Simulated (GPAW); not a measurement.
# Polarising 1T-SiTe2 monolayer with a field along the normal

The dipole of the cell at several fields, atoms fixed. What does the strongest field give, and what length does the slope stand for?

Set-up. GPAW 26.7.0, plane waves (400 eV), PAW setups, PBE, 9×9 mesh, a dipole layer in the vacuum; geometry relaxed without an applied field with GPAW. The cell's area is 12.46 Å², and e/ε0 = 180.95 V Å.

What came out, but for one run:

| field (V/Å) | dipole (e Å) |
| --- | --- |
| −0.2 | −0.0819 |
| −0.1 | −0.0409 |
| −0.05 | −0.0205 |
| 0.05 | 0.0205 |
| 0.1 | 0.0409 |
| 0.2 | 0.0819 |
| 0.3 | ? |

**Question.** What is the dipole at 0.3 V/Å?

A: A line through the 6 points has the slope α = 0.409 e Å per V/Å and the intercept p₀ = 0.0000 e Å (r.m.s. residual 3.1e−05). At 0.3 V/Å it gives p = 0.0000 + 0.409 × 0.3 = 0.1228 e Å; the run gives 0.1228 e Å, so the response stays linear to 0.0 % of the induced part. Dividing by ε0 and the area: α/(ε0 A) = 0.409 × 180.95 / 12.46 = 5.95 Å, against 3.25 Å between the outer nuclei.

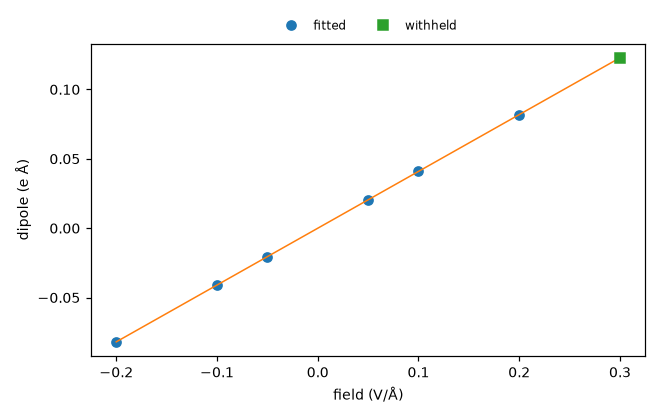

The line and the withheld run.

**Limits.** This is the electronic response alone; ions that move would add to it in polar layers. No run was spin-polarised, so magnetic states weren't tested. Spin-orbit coupling is left out, which matters for the heavier atoms here.

Measured cost of this study's runs, whether or not they are used above (GPAW, PBE, SiTe2, 3 atoms, k-mesh 9×9), all on 1 thread of Intel Xeon Platinum 8488C (Sapphire Rapids), shared host:

| run | cutoff | runs | wall time |
| --- | --- | --- | --- |
| relaxation | 600 eV | 1 | 3.1 min |
| whole script | 400 eV | 8 | 11 to 41 s each |
